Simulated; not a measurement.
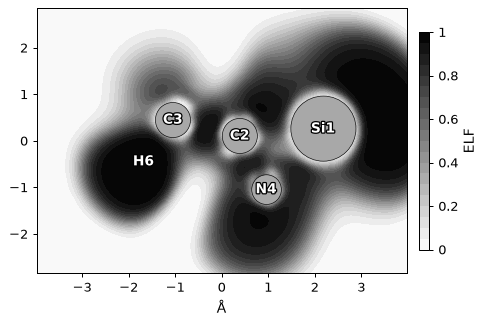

The picture shows: C2H3NSi. Electron localisation function on the plane of atoms Si1, C2 and C3. Grey discs cover the atomic cores.

Geometry: PBE0-D4/def2-TZVP.

Theory: RKS PBE0-D4/def2-TZVPP.

```xyz
7

Si   -1.9991   -0.7322   -1.2824
C    -0.6214   -0.2061   -0.2454
C     0.7243    0.2264    0.1837
N    -1.6865   -0.4043    0.4511
H     1.4607   -0.5288   -0.1030
H     0.7652    0.3918    1.2631
H     1.0001    1.1440   -0.3423
```

Interpret the plot.

Answer. The plane passes through Si, C, N and H nuclei.
C–N (1.29 Å): the ELF peaks at about 0.90 between the atoms; a covalent bond.
C–C (1.48 Å): the ELF peaks at about 0.95 between the atoms (a shared electron pair).
Si–N (1.79 Å): the ELF peaks at about 0.85 between the atoms: a polar covalent bond.
C–Si (1.80 Å): the ELF peaks at about 0.75 between the atoms.
C–H (1.09 Å): the ELF climbs to about 1 towards the hydrogen, as it does in any bond to H: a covalent bond by its length.
The ELF also peaks beside N4 and Si1, away from the bonds: lone-pair regions.

Run time: the PBE0-D4/def2-TZVPP run behind this (7 atoms in its input) took 2.9 s of wall time on 2 threads of Arm Neoverse V1. Command: `dft run in.yaml --threads 2 --pin off --events-out ev --progress --plain --max-ram 4352MiB`. The host was shared, and the program was a development build.
